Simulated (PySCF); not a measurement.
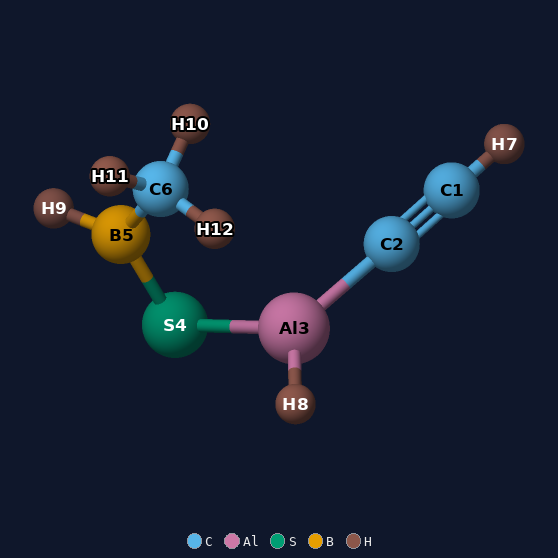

Computed geometry: GFN2-xTB optimisation. No frequency run is at hand to confirm it as a minimum. Method: B3LYP/pcJ-1 indirect spin-spin coupling, non-relativistic, gas phase (PySCF 2.14.0). Isotopes: 27Al, 11B, 13C, 1H, 33S.

Give the spin–spin coupling constants of these pairs, with the number of bonds between them: S4/B5, B5/H9, B5/C6, Al3/B5, B5/H11, B5/H12, B5/H10, B5/H8.

| pair | bonds apart | J (Hz) |
| --- | --- | --- |
| S4, B5 | 1 | −9.7 |
| B5, H9 | 1 | 150.4 |
| B5, C6 | 1 | 51.7 |
| Al3, B5 | 2 | −3.2 |
| B5, H11 | 2 | −5.0 |
| B5, H12 | 2 | −4.6 |
| B5, H10 | 2 | −4.9 |
| B5, H8 | 3 | −1.0 |

The geometry is semi-empirical. Around Al, B such bond lengths and angles can be off by a tenth of an ångström or more and by several degrees, and values that hang on the shape move with them.

Run time: the B3LYP/pcJ-1 indirect spin-spin coupling run behind this (12 atoms in its input) took 57 s of wall time on one thread of Arm Neoverse N1, with a peak memory of 0.94 GiB. The host was shared with other jobs, which can slow a run.
